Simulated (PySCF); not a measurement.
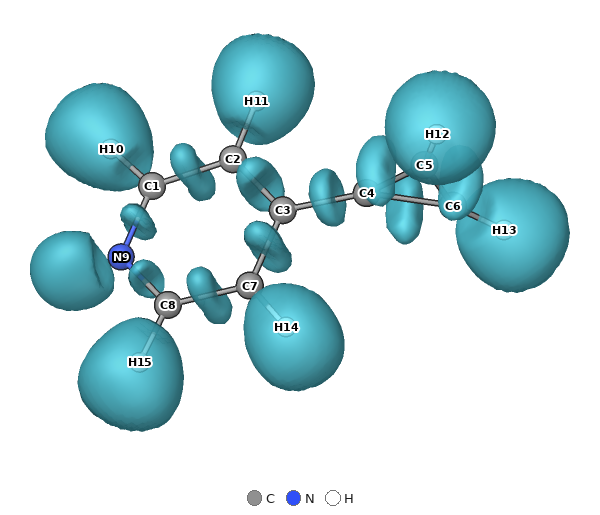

C8H6N (SMILES c1cc(-[c+]2cc2)ccn1) (charge +1). Isosurface of the ELF at 0.85 (cyan), seen at a tilt. Only the valence region is drawn (cores and ρ < 0.01 e/Å³ removed).

Geometry: GFN2-xTB.

Computed with PBE0/pcSseg-1, SCF density, in a acetone solvent model, non-relativistic in PySCF.

The calculation's input:

```
{"job": {"kind": "nmr", "xc": "PBE0", "basis": "pcSseg-1", "solvent": "acetone", "pop": false}, "charge": 1, "multiplicity": 1}
C     -1.674195     1.060699     1.312631
C     -0.339141     1.079167     0.931527
C      0.100054     0.097200     0.045236
C      1.426371    -0.039740    -0.452972
C      2.678979    -0.664559    -0.423125
C      2.368218     0.143685    -1.472580
C     -0.811422    -0.860465    -0.422389
C     -2.119510    -0.764862     0.038577
N     -2.531812     0.159534     0.872569
H     -2.068212     1.798226     1.997294
H      0.336107     1.828476     1.308644
H      3.372190    -1.312006     0.069427
H      2.639861     0.592676    -2.403685
H     -0.516906    -1.637985    -1.108389
H     -2.860583    -1.480044    -0.292764
```

Launched as:

```sh
OMP_NUM_THREADS=1 python ens_run.py task.json out
```

> What do the ELF domains correspond to?

The surface consists of eight regions between bonded C–C atoms (shared pairs), two regions between bonded C–N atoms (shared pairs), six regions around hydrogen nuclei and one lobe on N, pointing away from the bonds (lone pairs).

Values along some short contacts:
C–N (1.31 Å): the ELF peaks at about 0.90 between the atoms, as expected for a covalent bond. C–C (1.36 Å): the ELF peaks at about 0.85 between the atoms, as expected for a covalent bond.

Timing: the PBE0/pcSseg-1 NMR shielding run behind this (15 atoms in its input) needed 40 s of wall time on one thread of Intel Xeon Platinum 8375C, with a peak memory of 0.95 GiB. The host was shared, so the time is rough.
